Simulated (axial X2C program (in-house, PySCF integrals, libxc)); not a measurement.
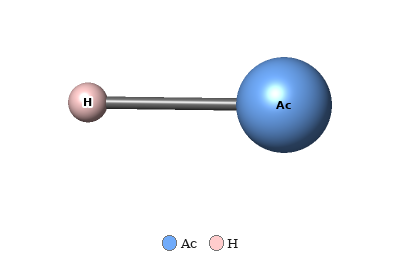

Figure 1. The molecule at the reference distance of 2.080 Å.

AcH⁺: relativistic diatomic calculation

System: AcH⁺, single determinant with Ω = 1/2. The distance is the PBE0 minimum at charge 1.
Method: expectation values, HF and Kohn-Sham, two-component X2C with atomic mean-field Coulomb and Gaunt terms, Ac dyall-cv3z, H dyall-v3z (cores contracted) (axial X2C program (in-house, PySCF integrals, libxc)).

## The input
```
{"zs": [89, 1], "q": 1, "bas": ["dyall-cv3z", "dyall-v3z"], "r0": 2.18, "levels": ["PBE0", "HF", "PBE", "B3LYP", "BP86"], "nst": 2}
```

The line is the task of a batch: nuclear charges, charge, bases, the levels to run, a first guess of the distance and further settings. This report covers the levels named above. The log is that of the reference distance, started from orbitals converged before.

Hardware: 1 thread of Arm Neoverse V1, 24 GiB of memory available, shared host.

The run was one of a batch that the task file lists, launched with:
```bash
python <driver script> task.json out
```

## Output
```
two-component X2C + atomic mean field  PBE0
basis functions 219  fitting functions 1036  grid points 5061
iter        total energy     max residual
   1     -25732.619811196     2.14e-06
   2     -25732.619811197     1.92e-06
converged
one-electron -34967.66380878  Coulomb 9696.69931871  exact exchange -112.55024387  xc functional -344.64691955  nuclear repulsion 22.64267874  atomic mean-field constant -27.10083645
```

## Expectation values by level of theory

```tsv
quantity	PBE0	HF	PBE	B3LYP	BP86
effective field for an electron dipole moment (GV/cm)	−43.9	−63.1	−40.3	−46.8	−41.3
field gradient at the first nucleus (a.u.)	−4.54	−5.41	−4.41	−4.61	−4.41
field gradient at the second nucleus (a.u.)	0.0533	0.0596	0.0526	0.0540	0.0528
A∥/gI, first nucleus (MHz)	16400	16700	15700	16300	16000
A∥/gI, second nucleus (MHz)	4.70	5.16	5.94	9.14	6.81
```

Each column comes from one determinant, in a basis with contracted cores. The spread over the levels shows only part of the uncertainty.

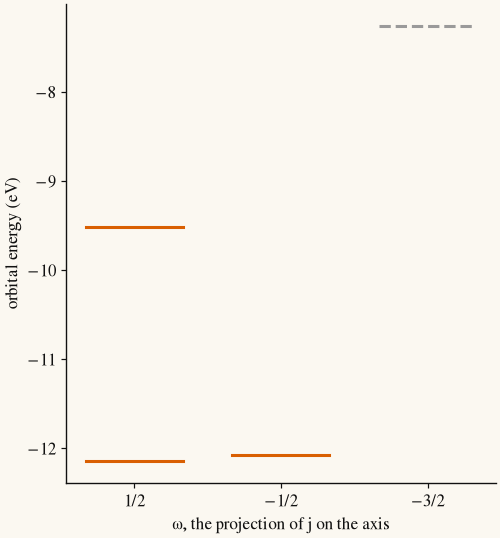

Figure 2. Orbital energies (PBE0) near the frontier at 2.08 Å, filled (solid) and empty (dashed). The highest filled spinor (1/2; 64 % Ac s, 30 % Ac d) lies at −9.51 eV, the lowest empty one (−3/2; 100 % Ac d) at −7.26 eV.

## Key numbers

```tsv
quantity	value
outcome	converged
wall time	3.4 s
peak memory	0.38 GiB
```
